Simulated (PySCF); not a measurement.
**CoNCl$_{2}$: frequency calculation**

System: CoNCl$_{2}$, multiplicity 3.
Method: UKS-based PBE0, Co def2-TZVP, N def2-TZVP, Cl def2-TZVP; non-relativistic Hamiltonian; density fitting (PySCF 2.14.0).

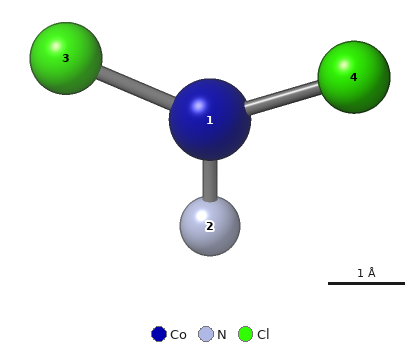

Figure 1. The input geometry (ball-and-stick view, seen at a tilt; atoms are numbered from 1 in the order of the input). Sticks mark near contacts. Bond lengths as drawn: Cl–Co 2.08 Å and Co–N 1.56 Å.

Input:
```python
from pyscf import gto, scf, dft
mol = gto.M(atom='''
Co     0.000000     0.000000    -0.218494
N      0.000001     0.000000    -1.775208
Cl    -1.933208     0.000000     0.539521
Cl     1.933208     0.000000     0.539524''',
    basis={'Co': 'def2-TZVP', 'N': 'def2-TZVP', 'Cl': 'def2-TZVP'},
    charge=0, spin=2)
mf = dft.UKS(mol, xc='PBE0')
mf.grids.atom_grid = (75, 302)
aux = {'Co': 'def2-universal-JKFIT', 'N': 'def2-universal-JKFIT', 'Cl': 'def2-universal-JKFIT'}
mf = mf.density_fit(auxbasis=aux)
mf.conv_tol = 1e-09
mf.diis_space = 10
mf.max_cycle = 60
mf.verbose = 4
mf.kernel()
```

The script is an equivalent of the set-up of the self-consistent field. The run itself was carried out by a driver, which started from the orbitals of the step before it where there was one and computed the further properties.

Run as:
```bash
OMP_NUM_THREADS=4 python axn.py task.json out
```

The program's output:
```
init E= -2357.34154321239
  alpha nocc = 35  HOMO = -0.327287941009314  LUMO = -0.152279680144146
  beta  nocc = 33  HOMO = -0.340355822066112  LUMO = -0.162556479328354
  HOMO = -0.327287941009  LUMO = -0.162556479328  gap/eV = 4.48257
cycle= 1 E= -2357.3415432123  delta_E= 9.23e-11  |g|= 2.05e-05  |ddm|= 9.63e-06
  alpha nocc = 35  HOMO = -0.327287274566935  LUMO = -0.152281008398073
  beta  nocc = 33  HOMO = -0.340356317398965  LUMO = -0.162560386677811
  HOMO = -0.327287274567  LUMO = -0.162560386678  gap/eV = 4.48245
cycle= 2 E= -2357.34154320858  delta_E= 3.72e-09  |g|= 0.000127  |ddm|= 4.3e-05
  alpha nocc = 35  HOMO = -0.327287287970066  LUMO = -0.152279267024631
  beta  nocc = 33  HOMO = -0.34035603938876  LUMO = -0.162556487522282
  HOMO = -0.32728728797  LUMO = -0.162556487522  gap/eV = 4.48255
cycle= 3 E= -2357.3415432124  delta_E= -3.82e-09  |g|= 4.76e-06  |ddm|= 3.59e-05
  alpha nocc = 35  HOMO = -0.327287734195118  LUMO = -0.152279798796686
  beta  nocc = 33  HOMO = -0.340355950858207  LUMO = -0.162556902360856
  HOMO = -0.327287734195  LUMO = -0.162556902361  gap/eV = 4.48255
cycle= 4 E= -2357.34154321242  delta_E= -1.68e-11  |g|= 1.57e-06  |ddm|= 4.03e-06
  alpha nocc = 35  HOMO = -0.327287345869586  LUMO = -0.152279523215836
  beta  nocc = 33  HOMO = -0.340356020787065  LUMO = -0.162556790178432
  HOMO = -0.32728734587  LUMO = -0.162556790178  gap/eV = 4.48255
Extra cycle  E= -2357.34154321241  delta_E= 1.23e-11  |g|= 6.74e-06  |ddm|= 4.14e-06
converged SCF energy = -2357.34154321241  <S^2> = 2.3722409  2S+1 = 3.2386669
```

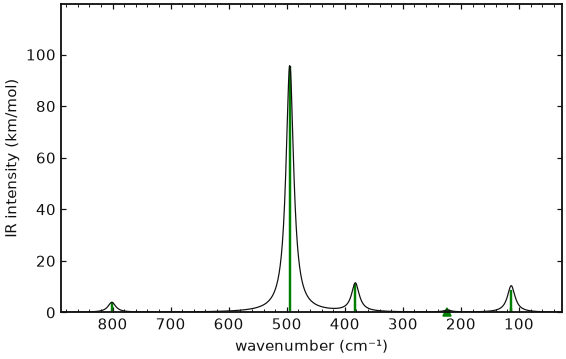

Figure 2. Harmonic infrared spectrum, unscaled: sticks (degenerate modes added up, dark ones marked on the axis) with a Lorentzian envelope of 16 cm⁻¹ full width, scaled to the tallest stick. 6 modes from 113 to 801 cm⁻¹, none imaginary. The strongest line is at 495 cm⁻¹ (96 km/mol). All modes, in cm⁻¹ (km/mol): 113 (8.8), 114 (1.6), 223 (0.8), 382 (11.0), 495 (96), 801 (3.9).

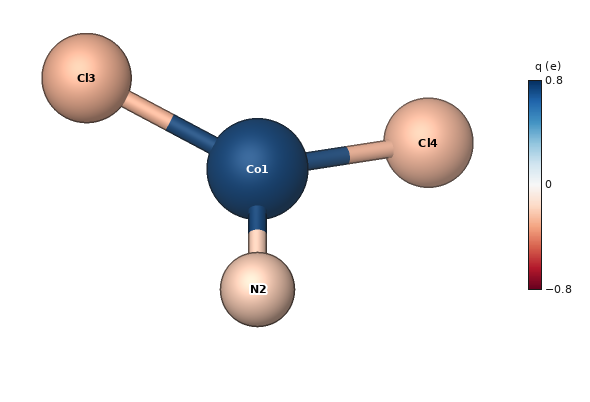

Figure 3. Mulliken charges, as the colour of each atom (ball-and-stick view, seen at a tilt; atoms are numbered from 1 in the order of the input; Mulliken charges depend strongly on the basis). By element: Co +0.76, N −0.19 and Cl −0.28 e.

Key numbers:

```csv
quantity,value
outcome,converged
total energy,−2357.341543 hartree
⟨S²⟩,2.372
zero-point energy,0.004848 hartree
dipole moment,0.45 D
"wavenumbers, lowest and highest",113 and 801 cm⁻¹
hardware,"4 threads of Arm Neoverse V1, 24 GiB of memory available, shared host"
wall time,3.1 min (CPU time 8.5 min)
peak memory,1.6 GiB
```

Checks after the run noted: spin contamination. ⟨S²⟩ is 2.37 against 2.00 for a pure state: the solution is spin-contaminated.
